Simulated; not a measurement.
ZnOF: single-point calculation (part 1 of 3)

- system: ZnOF (slab, 3 atoms in the cell)
- method: DFT, PBE, dispersion d3bj, plane waves, PAW, PAW set soft_1, spin-polarised

Figures and captions count atoms from 1; the log counts them from 0 in places.

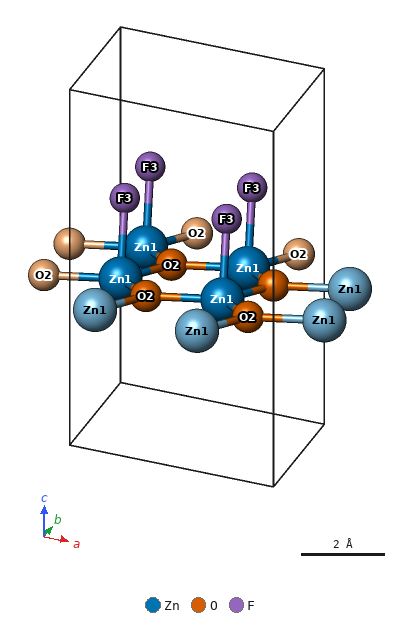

**Figure 1.** The structure as given in the input (ball-and-stick view of the 2 × 2 repeat of the cell, with the vacuum cut short, seen slightly off an axis; neighbours outside the cell are drawn fainter; atoms are numbered from 1 in the order of the input).

## Input file
```yaml
crystal:
  lattice:
    - [3.2718507586, 0.0, 0.0]
    - [-1.6359253793, 2.8335058743, 0.0]
    - [0.0, 0.0, 15.5]
  atoms:
    - { symbol: Zn, position: [0.3333333333, 0.6666666667, 0.2580645161] }
    - { symbol: O, position: [0.6666666667, 0.3333333333, 0.2580645161] }
    - { symbol: F, position: [0.3333333333, 0.8333333333, 0.3793671382], spin: 1.0 }
basis:
  ecutwfc: 420
kpoints:
  mp_grid: { grid: [9, 9, 1] }
hamiltonian:
  xc: pbe
  pseudopotentials: { kind: paw, paw: { folder: soft_1 } }
  dispersion: d3bj
scf:
  occupations: { method: gaussian, width: 0.05 }
  n_extra_bands: 32
  lower_state_search: standard
output:
  forces: true
  eigenvalues: true
magnetization:
  spin_polarized: true
efield:
  axis: 3
  dipole_correction: true
  ramp_width: 0.04
```

Run on 1 thread of Intel Xeon @ 2.50GHz (Skylake/Cascade Lake), 64 GiB of memory available, shared host.

Launch command:
```bash
dft run input.yaml --threads 1 --pin off --max-ram 3072MiB --backend cpu --events-out ev --progress --plain --runs-dir out
```

## The program's output
```
scf.n_extra_bands = 32 over 13 filled bands (N_el = 25.0): the run solves 45 bands
Engine: dft, x86_64-unknown-linux-gnu
Pseudopotentials: kind: paw
Pseudopotential: Zn, paw, valence charge 12, recommended cutoff 420 eV (normal), [file]
Pseudopotential: O, paw, valence charge 6, recommended cutoff 420 eV (normal), [file]
Pseudopotential: F, paw, valence charge 7, recommended cutoff 420 eV (normal), [file]
Functional definition: PBE
  parameter kappa = 0.804
  parameter beta = 0.06672455060314922
  exchange = pbe_x(kappa = kappa, mu = beta*pi^2/3)
  correlation = pbe_c(beta = beta)
Crystal: 3 atoms, lattice volume = 143.698 Å³
Basis set: ecut = 420 eV, 2871 PW (Γ), exchange–correlation on 48×48×216 points (8 copies of the dense FFT grid, shifted against one another)
Bands: 45, of which v1, the nominal top of the filled ones, is band 13 counted from 1 (12 counted from 0)
Symmetry: 1 space group operations
k-points: 41 of 81 (time reversal used)
Non-local potential: Zn, projectors of the file, l = 0: 2, l = 1: 2, l = 2: 3, l = 3: 1
Non-local potential: O, projectors of the file, l = 0: 2, l = 1: 2, l = 2: 1
Non-local potential: F, projectors of the file, l = 0: 2, l = 1: 2, l = 2: 1
PAW form: soft (Blöchl's): semilocal exchange-correlation on the pseudo side does not see the compensation charge
PAW one-centre angular grid: Zn, 590 points (default); XC on 64 Gauss nodes
PAW one-centre angular grid: O, 110 points (default); XC on 64 Gauss nodes
PAW one-centre angular grid: F, 110 points (default); XC on 64 Gauss nodes
Initial density: superposition of atomic densities (neutral atoms: chi_scale 0, normalization atom)
Starting moments: Σ|m| = 1 μB on 1 of 3 sites
Initial wavefunctions: pseudopotential atomic-orbital guess
Functional: x = pbe(κ = 0.804, μ = 0.2195149727645171), c = pbe(β = 0.06672455060314922)
```

Time and hardware: the run behind this (3 atoms in its input) took 1.7 min on one thread of Intel Xeon Platinum 8259CL (Skylake/Cascade Lake). The machine was shared, and the program was a development build.
